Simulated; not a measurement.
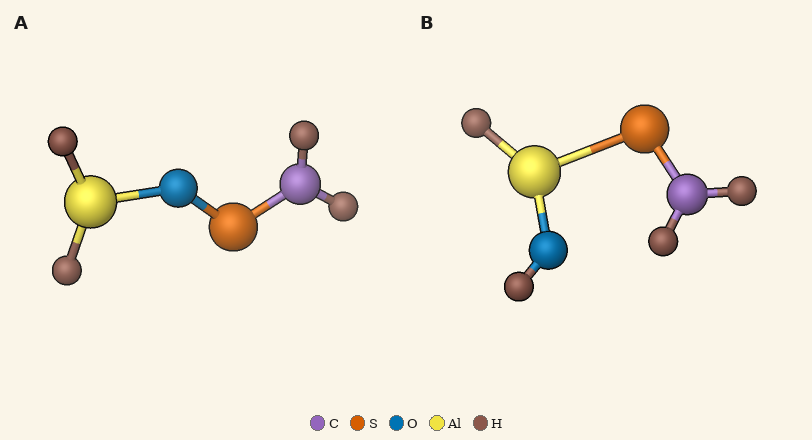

2 stationary structures of one formula. Charge +1, singlet. Geometries: PBE0-D4/def2-TZVP. Electronic energies: RHF-CCSD(T) (frozen core)/def2-TZVPP, without zero-point energy. No frequency run is at hand to confirm each as a minimum. Each is one conformer, not always the lowest.

> Which is lowest in energy, and by how much?

B is lowest (Cs); A lies 167.7 kJ/mol above it (Cs).

Give E(B) − E(A) in kJ/mol at these levels too: PBE0-D4/def2-TZVP; B3LYP-D4/def2-TZVPP; RHF-CCSD(T) (frozen core)/def2-TZVPP; PBE0-D4/def2-TZVPP; r2SCAN-D4/def2-TZVPP; ωB97M-V/def2-TZVPP; PBE-D4/def2-TZVPP.

```
                               level  E(B) − E(A) (kJ/mol)
                   PBE0-D4/def2-TZVP                −153.4
                 B3LYP-D4/def2-TZVPP                −155.1
RHF-CCSD(T) (frozen core)/def2-TZVPP                −167.7
                  PBE0-D4/def2-TZVPP                −157.2
                r2SCAN-D4/def2-TZVPP                −152.6
                  ωB97M-V/def2-TZVPP                −159.5
                   PBE-D4/def2-TZVPP                −147.3
```

Run times: 14 timed runs behind this (inputs of 8 atoms) took 2.3 s to 2 min of wall time each (median 4.6 s), on 2 threads of Arm Neoverse V1. For example: PBE-D4/def2-TZVPP (2 runs), 2.3 to 2.4 s each; PBE0-D4/def2-TZVP relaxation, 2 min. This isn't a like-for-like benchmark. The hosts were shared, so the times are rough. The program was a development build.
